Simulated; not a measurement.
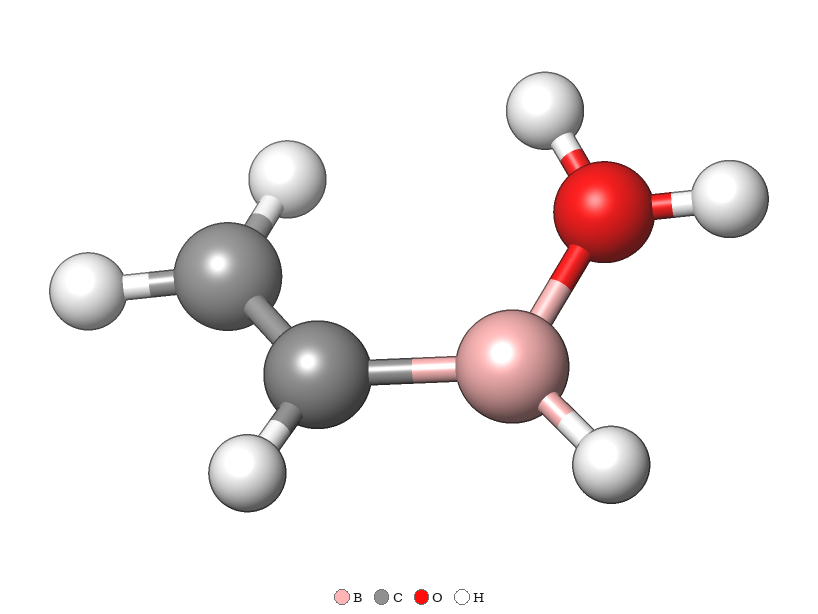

The species has charge +1 and is a spin singlet. Computed geometry: PBE0-D4/def2-TZVP optimisation. No frequency run is at hand to confirm it as a minimum. Method: RKS r2SCAN-D4/def2-TZVPP.

What does the calculation give?

The species is C2H6BO(+).
- dispersion correction: −2.9 kJ/mol

Timing: the r2SCAN-D4/def2-TZVPP run behind this (10 atoms in its input) needed 3 s (wall time) on 2 threads of AMD EPYC 7B13. The host was shared, and the program was a development build.
